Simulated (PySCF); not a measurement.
# C3H5Br: NMR shieldings, spin-spin couplings, relativistic core levels

What do calculations give for the NMR shieldings, spin-spin couplings, relativistic core levels of C3H5Br (`C=C(C)Br`)?

Programs: PySCF 2.14.0, with routines of our own; each step states its level. All values are computed. Atoms count from 0.

## Step 1: The starting structure

9 atoms, charge 0, multiplicity 1; geometry from: GFN2-xTB.

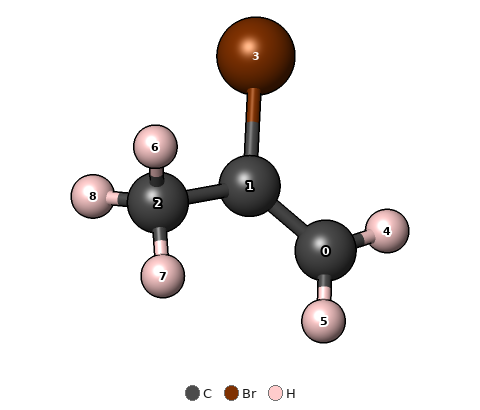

The starting geometry (carbon dark grey, bromine brown, hydrogen pink).

## Step 2: Geometry optimisation at PBE0-D3(BJ)/def2-SVP

The job: settings as JSON, then the geometry in Å.

```
{"job": {"xc": "PBE0", "basis": "def2-SVP", "d3": "d3bj", "grid": 1, "maxiter": 30, "shake": 0.01, "kind": "geom"}, "charge": 0, "multiplicity": 1}
C      1.290650    -0.533140     0.329920
C      0.308490     0.188100    -0.255400
C     -1.162680     0.129710     0.033920
Br     0.801150     1.448790    -1.640210
H      2.303310    -0.413410     0.043840
H      1.033270    -1.210180     1.101310
H     -1.496260     1.109500     0.354610
H     -1.320810    -0.583310     0.828700
H     -1.699320    -0.153210    -0.830410
```

On the command line:

```console
$ OMP_NUM_THREADS=1 python heavy_run.py task.json out
```

This one command runs all jobs of the session in turn.

The log of the run:

```text
step   0  E = -2690.62401930  max force = 0.035393
step   1  E = -2690.62790881  max force = 0.008416
step   2  E = -2690.62835761  max force = 0.002563
step   3  E = -2690.62842696  max force = 0.002471
step   4  E = -2690.62851317  max force = 0.000985
step   5  E = -2690.62858393  max force = 0.001071
step   6  E = -2690.62862733  max force = 0.000884
step   7  E = -2690.62863396  max force = 0.000410
optimisation converged
```

Run time: 50 s. Hardware: 1 thread of AMD EPYC, shared host; peak memory 0.42 GiB.

Along the way:

```tsv
step	energy from step 0 (eV)	largest force component (eV/Å)
0	0.0000	1.8200
1	-0.1058	0.4328
2	-0.1181	0.1318
3	-0.1199	0.1271
4	-0.1223	0.0507
5	-0.1242	0.0551
6	-0.1254	0.0455
7	-0.1256	0.0211
```

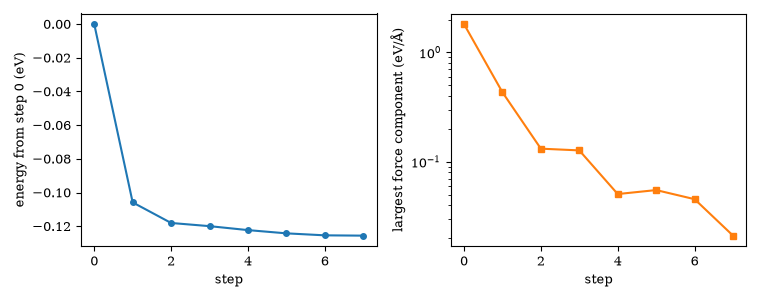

Energy and force, step by step.

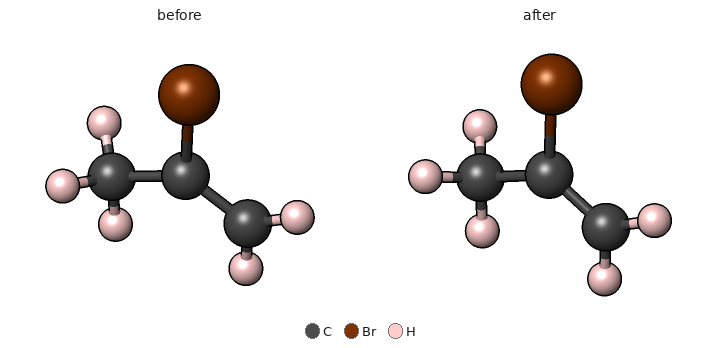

The geometry before (left) and after (right).

Distances of close pairs at the start and the end, largest changes first:

```tsv
bond	before (Å)	after (Å)	change (Å)
C2–H8	1.056	1.101	+0.046
C0–H5	1.058	1.094	+0.036
C1–Br3	1.936	1.902	-0.034
C0–H4	1.059	1.091	+0.032
C2–H7	1.079	1.100	+0.020
C0–C1	1.352	1.332	-0.020
C2–H6	1.084	1.101	+0.018
C1–C2	1.500	1.490	-0.010
```

The next job starts from the end point, and lists it.

```tsv
at the end point	value
point group (found at 0.08 Å tolerance)	Cs
rotational constants (GHz, main isotopes)	9.270, 3.146, 2.384
dipole moment (D)	1.57
```

## Step 3: NMR shieldings: PBE0/pcJ-2 Br:dyall-v3z (triple-zeta basis), spin–orbit

The job: settings as JSON, then the geometry in Å.

```
{"job": {"kind": "hnmr", "xc": "PBE0", "basis": {"default": "pcJ-2", "Br": "dyall-v3z"}, "rel": "so"}, "charge": 0, "multiplicity": 1}
C      1.332492    -0.302612     0.395493
C      0.302406     0.195657    -0.285814
C     -1.142908    -0.001076     0.018754
Br     0.627422     1.273822    -1.819134
H      2.366646    -0.112385     0.104589
H      1.146026    -0.924362     1.276057
H     -1.643014     0.964880     0.189553
H     -1.261940    -0.625788     0.915860
H     -1.657095    -0.488954    -0.824375
```

Method: PBE0/pcJ-2 Br:dyall-v3z GIAO NMR shielding, X2C with spin-orbit coupling, screened-nuclear two-electron part, Gaussian nuclei, gas phase.

The log of the run:

```text
spin-free SCF
coarse grid: 35232 points
cycle   1  E = -2723.2852689097  dE =  2.069e-01  |g| = 3.756e-01  |ddm| = 1.891e+00
cycle   2  E = -2723.2756704973  dE =  9.598e-03  |g| = 3.915e-01  |ddm| = 4.080e-01
cycle   3  E = -2723.3088368890  dE = -3.317e-02  |g| = 1.152e-01  |ddm| = 2.475e-01
cycle   4  E = -2723.3117002276  dE = -2.863e-03  |g| = 4.780e-02  |ddm| = 9.277e-02
cycle   5  E = -2723.3122601596  dE = -5.599e-04  |g| = 8.107e-03  |ddm| = 3.007e-02
cycle   6  E = -2723.3122777229  dE = -1.756e-05  |g| = 3.410e-03  |ddm| = 9.354e-03
cycle   7  E = -2723.3122793975  dE = -1.675e-06  |g| = 3.982e-04  |ddm| = 2.023e-03
final grid: 73560 points
cycle   8  E = -2723.3122338676  dE = -6.580e-07  |g| = 4.425e-03  |ddm| = 1.553e-03
cycle   9  E = -2723.3122337966  dE =  7.104e-08  |g| = 7.069e-04  |ddm| = 6.410e-04
cycle  10  E = -2723.3122336149  dE =  1.817e-07  |g| = 1.104e-03  |ddm| = 1.011e-03
cycle  11  E = -2723.3122339097  dE = -2.948e-07  |g| = 1.184e-04  |ddm| = 6.367e-04
cycle  12  E = -2723.3122339125  dE = -2.866e-09  |g| = 8.095e-06  |ddm| = 6.251e-05
converged SCF energy = -2723.3122339125
two-component SCF
cycle   1  E = -2723.2444868366  dE = -2.723e+03  |FDS-SDF| = 2.628e+01
cycle   2  E = -2723.3916425165  dE = -1.472e-01  |FDS-SDF| = 9.680e-02
cycle   3  E = -2723.3917729272  dE = -1.304e-04  |FDS-SDF| = 4.060e-03
cycle   4  E = -2723.3917817447  dE = -8.818e-06  |FDS-SDF| = 1.937e-03
cycle   5  E = -2723.3917828412  dE = -1.096e-06  |FDS-SDF| = 9.399e-04
cycle   6  E = -2723.3917833064  dE = -4.652e-07  |FDS-SDF| = 1.554e-04
cycle   7  E = -2723.3917833231  dE = -1.677e-08  |FDS-SDF| = 9.174e-05
cycle   8  E = -2723.3917833257  dE = -2.552e-09  |FDS-SDF| = 1.305e-05
converged, E = -2723.3917833257

Field gradients (au) and densities at the nuclei (bohr^-3)
atom        Vxx        Vyy        Vzz        centre      nuclear mean
  0 C     -0.0770    -0.1525     0.2295        126.642        126.637
  1 C      0.1085     0.2857    -0.3943        126.707        126.702
  2 C     -0.0428    -0.0563     0.0991        126.477        126.472
  3 Br    -3.4701    -4.1702     7.6402      44134.121      43494.601
  4 H     -0.1320    -0.1495     0.2815          0.472          0.472
  5 H     -0.1304    -0.1497     0.2801          0.471          0.471
  6 H     -0.1291    -0.1383     0.2674          0.473          0.473
  7 H     -0.1296    -0.1404     0.2700          0.475          0.475
  8 H     -0.1288    -0.1380     0.2668          0.472          0.472
without picture change
  3 Br                           7.9153                     78479.090

Core orbital energies (eV)
atom   shell        mean    spread
  3 Br 1s       -13364.722   0.000
  3 Br 2s        -1754.001   0.000
  3 Br 3s         -246.994   0.000
  3 Br 4s          -22.254   0.000
  3 Br 2p1/2     -1577.662   0.000
  3 Br 2p3/2     -1530.251   0.062
  3 Br 3p1/2      -185.290   0.000
  3 Br 3p3/2      -178.340   0.194
  3 Br 3d3/2       -71.362   0.222
  3 Br 3d5/2       -70.272   0.296

Shielding tensors (ppm)
atom      isotropic    diamagn.    paramagn.     s11        s22        s33       span
  0 C        57.67      252.36     -194.69     -50.39      91.25     132.16     182.55
  1 C        39.41      246.68     -207.27     -78.38      65.84     130.76     209.13
  2 C       152.46      242.32      -89.86     130.26     140.50     186.63      56.37
  3 Br     2287.87     2984.05     -696.18    1808.58    1911.43    3143.59    1335.01
  4 H        25.54       30.05       -4.50      22.55      23.04      31.04       8.49
  5 H        25.34       30.98       -5.64      22.28      24.22      29.51       7.23
  6 H        28.94       28.77        0.17      24.88      27.99      33.96       9.08
  7 H        28.84       29.96       -1.12      24.41      27.30      34.82      10.41
  8 H        28.93       28.76        0.17      24.90      27.93      33.96       9.06
```

Wall time 7.9 min (1 thread of AMD EPYC, shared host); peak memory 1.9 GiB.

Key values:

```tsv
quantity	value
energy from spin-orbit coupling	-0.0795 Eh
```

## Step 4: Spin-spin couplings: PBE0/pcJ-2 Br:dyall-v3z (triple-zeta basis), spin–orbit

The job, as its differences from that of step 3:

```diff
@@ -1,2 +1,2 @@
-{"job": {"kind": "hnmr", "xc": "PBE0", "basis": {"default": "pcJ-2", "Br": "dyall-v3z"}, "rel": "so"}, "charge": 0, "multiplicity": 1}
+{"job": {"kind": "hj", "xc": "PBE0", "basis": {"default": "pcJ-2", "Br": "dyall-v3z"}, "rel": "so", "atoms": [3]}, "charge": 0, "multiplicity": 1}
 C      1.332492    -0.302612     0.395493
```

Method: PBE0/pcJ-2 Br:dyall-v3z indirect spin-spin coupling, X2C with spin-orbit coupling, screened-nuclear two-electron part, Gaussian nuclei, gas phase.

The log of the run:

```text
spin-free SCF
coarse grid: 35232 points
cycle   1  E = -2723.2852689097  dE =  2.069e-01  |g| = 3.756e-01  |ddm| = 1.891e+00
cycle   2  E = -2723.2756704973  dE =  9.598e-03  |g| = 3.915e-01  |ddm| = 4.080e-01
cycle   3  E = -2723.3088368890  dE = -3.317e-02  |g| = 1.152e-01  |ddm| = 2.475e-01
cycle   4  E = -2723.3117002276  dE = -2.863e-03  |g| = 4.780e-02  |ddm| = 9.277e-02
cycle   5  E = -2723.3122601596  dE = -5.599e-04  |g| = 8.107e-03  |ddm| = 3.007e-02
cycle   6  E = -2723.3122777229  dE = -1.756e-05  |g| = 3.410e-03  |ddm| = 9.354e-03
cycle   7  E = -2723.3122793975  dE = -1.675e-06  |g| = 3.982e-04  |ddm| = 2.023e-03
final grid: 73560 points
cycle   8  E = -2723.3122338676  dE = -6.580e-07  |g| = 4.425e-03  |ddm| = 1.553e-03
cycle   9  E = -2723.3122337966  dE =  7.104e-08  |g| = 7.069e-04  |ddm| = 6.410e-04
cycle  10  E = -2723.3122336149  dE =  1.817e-07  |g| = 1.104e-03  |ddm| = 1.011e-03
cycle  11  E = -2723.3122339097  dE = -2.948e-07  |g| = 1.184e-04  |ddm| = 6.367e-04
cycle  12  E = -2723.3122339125  dE = -2.866e-09  |g| = 8.095e-06  |ddm| = 6.251e-05
converged SCF energy = -2723.3122339125
two-component SCF
cycle   1  E = -2723.2444868366  dE = -2.723e+03  |FDS-SDF| = 2.628e+01
cycle   2  E = -2723.3916425165  dE = -1.472e-01  |FDS-SDF| = 9.680e-02
cycle   3  E = -2723.3917729272  dE = -1.304e-04  |FDS-SDF| = 4.060e-03
cycle   4  E = -2723.3917817447  dE = -8.818e-06  |FDS-SDF| = 1.937e-03
cycle   5  E = -2723.3917828412  dE = -1.096e-06  |FDS-SDF| = 9.399e-04
cycle   6  E = -2723.3917833064  dE = -4.652e-07  |FDS-SDF| = 1.554e-04
cycle   7  E = -2723.3917833231  dE = -1.677e-08  |FDS-SDF| = 9.174e-05
cycle   8  E = -2723.3917833257  dE = -2.552e-09  |FDS-SDF| = 1.305e-05
converged, E = -2723.3917833257

Indirect spin-spin couplings
  i        j     bonds      J/Hz   K/1e19 T2/J   anisotropy/Hz
  3  79Br   0  13C    2        5.25        6.92       -62.1
  3  79Br   1  13C    1     -170.91     -225.02       138.5
  3  79Br   2  13C    2        7.61       10.02        44.5
  3  79Br   4   1H    3        7.37        2.44        27.8
  3  79Br   5   1H    3       19.51        6.46        61.3
  3  79Br   6   1H    3        0.77        0.25        12.1
  3  79Br   7   1H    3       21.73        7.19        43.0
  3  79Br   8   1H    3        0.61        0.20        12.0
```

Wall time 6.3 min (1 thread of AMD EPYC, shared host); peak memory 1.6 GiB.

In short:

```tsv
quantity	value
energy from spin-orbit coupling	-0.0795 Eh
```

## Step 5: Relativistic core levels: PBE0/pcJ-2 Br:dyall-v3z (triple-zeta basis), spin–orbit

The job, as its differences from that of step 4:

```diff
@@ -1,2 +1,2 @@
-{"job": {"kind": "hj", "xc": "PBE0", "basis": {"default": "pcJ-2", "Br": "dyall-v3z"}, "rel": "so", "atoms": [3]}, "charge": 0, "multiplicity": 1}
+{"job": {"kind": "hxps", "xc": "PBE0", "basis": {"default": "pcJ-2", "Br": "dyall-v3z"}, "rel": "so", "holes": [[3, "3d"]]}, "charge": 0, "multiplicity": 1}
 C      1.332492    -0.302612     0.395493
```

With the program's defaults for keys left out, this is: PBE0/pcJ-2 Br:dyall-v3z core ionisation, delta-SCF with one localised hole, X2C with spin-orbit coupling, screened-nuclear two-electron part, Gaussian nuclei, gas phase.

The log of the run:

```text
spin-free SCF
coarse grid: 35232 points
cycle   1  E = -2723.2852689097  dE =  2.069e-01  |g| = 3.756e-01  |ddm| = 1.891e+00
cycle   2  E = -2723.2756704973  dE =  9.598e-03  |g| = 3.915e-01  |ddm| = 4.080e-01
cycle   3  E = -2723.3088368890  dE = -3.317e-02  |g| = 1.152e-01  |ddm| = 2.475e-01
cycle   4  E = -2723.3117002276  dE = -2.863e-03  |g| = 4.780e-02  |ddm| = 9.277e-02
cycle   5  E = -2723.3122601596  dE = -5.599e-04  |g| = 8.107e-03  |ddm| = 3.007e-02
cycle   6  E = -2723.3122777229  dE = -1.756e-05  |g| = 3.410e-03  |ddm| = 9.354e-03
cycle   7  E = -2723.3122793975  dE = -1.675e-06  |g| = 3.982e-04  |ddm| = 2.023e-03
final grid: 73560 points
cycle   8  E = -2723.3122338676  dE = -6.580e-07  |g| = 4.425e-03  |ddm| = 1.553e-03
cycle   9  E = -2723.3122337966  dE =  7.104e-08  |g| = 7.069e-04  |ddm| = 6.410e-04
cycle  10  E = -2723.3122336149  dE =  1.817e-07  |g| = 1.104e-03  |ddm| = 1.011e-03
cycle  11  E = -2723.3122339097  dE = -2.948e-07  |g| = 1.184e-04  |ddm| = 6.367e-04
cycle  12  E = -2723.3122339125  dE = -2.866e-09  |g| = 8.095e-06  |ddm| = 6.251e-05
converged SCF energy = -2723.3122339125
two-component SCF
cycle   1  E = -2723.2444868366  dE = -2.723e+03  |FDS-SDF| = 2.628e+01
cycle   2  E = -2723.3916425165  dE = -1.472e-01  |FDS-SDF| = 9.680e-02
cycle   3  E = -2723.3917729272  dE = -1.304e-04  |FDS-SDF| = 4.060e-03
cycle   4  E = -2723.3917817447  dE = -8.818e-06  |FDS-SDF| = 1.937e-03
cycle   5  E = -2723.3917828412  dE = -1.096e-06  |FDS-SDF| = 9.399e-04
cycle   6  E = -2723.3917833064  dE = -4.652e-07  |FDS-SDF| = 1.554e-04
cycle   7  E = -2723.3917833231  dE = -1.677e-08  |FDS-SDF| = 9.174e-05
cycle   8  E = -2723.3917833257  dE = -2.552e-09  |FDS-SDF| = 1.305e-05
converged, E = -2723.3917833257

Field gradients (au) and densities at the nuclei (bohr^-3)
atom        Vxx        Vyy        Vzz        centre      nuclear mean
  0 C     -0.0770    -0.1525     0.2295        126.642        126.637
  1 C      0.1085     0.2857    -0.3943        126.707        126.702
  2 C     -0.0428    -0.0563     0.0991        126.477        126.472
  3 Br    -3.4701    -4.1702     7.6402      44134.121      43494.601
  4 H     -0.1320    -0.1495     0.2815          0.472          0.472
  5 H     -0.1304    -0.1497     0.2801          0.471          0.471
  6 H     -0.1291    -0.1383     0.2674          0.473          0.473
  7 H     -0.1296    -0.1404     0.2700          0.475          0.475
  8 H     -0.1288    -0.1380     0.2668          0.472          0.472
without picture change
  3 Br                           7.9153                     78479.090

Core orbital energies (eV)
atom   shell        mean    spread
  3 Br 1s       -13364.722   0.000
  3 Br 2s        -1754.001   0.000
  3 Br 3s         -246.994   0.000
  3 Br 4s          -22.254   0.000
  3 Br 2p1/2     -1577.662   0.000
  3 Br 2p3/2     -1530.251   0.062
  3 Br 3p1/2      -185.290   0.000
  3 Br 3p3/2      -178.340   0.194
  3 Br 3d3/2       -71.362   0.222
  3 Br 3d5/2       -70.272   0.296

hole in 3d5/2 of atom 3
cycle   1  E = -2720.2407075367  dE = -2.720e+03  |FDS-SDF| = 2.208e+00
cycle   2  E = -2720.3462071510  dE = -1.055e-01  |FDS-SDF| = 2.217e+00
cycle   3  E = -2720.6085863967  dE = -2.624e-01  |FDS-SDF| = 1.444e-01
cycle   4  E = -2720.6100916714  dE = -1.505e-03  |FDS-SDF| = 8.491e-02
cycle   5  E = -2720.6117289010  dE = -1.637e-03  |FDS-SDF| = 1.736e-02
cycle   6  E = -2720.6117950209  dE = -6.612e-05  |FDS-SDF| = 6.263e-03
cycle   7  E = -2720.6118048531  dE = -9.832e-06  |FDS-SDF| = 9.191e-04
cycle   8  E = -2720.6118051324  dE = -2.793e-07  |FDS-SDF| = 2.512e-04
cycle   9  E = -2720.6118051556  dE = -2.320e-08  |FDS-SDF| = 1.213e-04
converged, E = -2720.6118051556

Core binding energies (eV)
atom   line    delta-SCF   -orbital   splitting
  3 Br 3d5/2      75.746      70.27      1.09
```

Wall time 4.4 min (1 thread of AMD EPYC, shared host); peak memory 1.8 GiB.

From this job:

```tsv
quantity	value
energy from spin-orbit coupling	-0.0795 Eh
```

## Step 6: Outcome

```
                                                                                         quantity                                       value
                                                                                      point group                                          Cs
                                                             rotational constants (main isotopes)                        9.27, 3.15, 2.38 GHz
energy from spin-orbit coupling (step 3, PBE0/pcJ-2 Br:dyall-v3z (triple-zeta basis), spin–orbit)                                  -0.0795 Eh
                     shieldings (step 3, PBE0/pcJ-2 Br:dyall-v3z (triple-zeta basis), spin–orbit)  C0 57.7, C1 39.4, C2 152.5, Br3 2287.9 ppm
energy from spin-orbit coupling (step 4, PBE0/pcJ-2 Br:dyall-v3z (triple-zeta basis), spin–orbit)                                  -0.0795 Eh
       largest reduced coupling (step 4, PBE0/pcJ-2 Br:dyall-v3z (triple-zeta basis), spin–orbit)   Br3–C1: J = -170.9 Hz, K = -225·10¹⁹ T²/J
       Br3 3d5/2 binding energy (step 5, PBE0/pcJ-2 Br:dyall-v3z (triple-zeta basis), spin–orbit)                      75.7 eV, 3d3/2 76.8 eV
energy from spin-orbit coupling (step 5, PBE0/pcJ-2 Br:dyall-v3z (triple-zeta basis), spin–orbit)                                  -0.0795 Eh
```

Over 7 steps the energy fell by 0.126 eV; of the close pairs, C2–H8 changed most, 1.056 to 1.101 Å. In step 3, Br3 has the widest tensor, 1335 ppm.
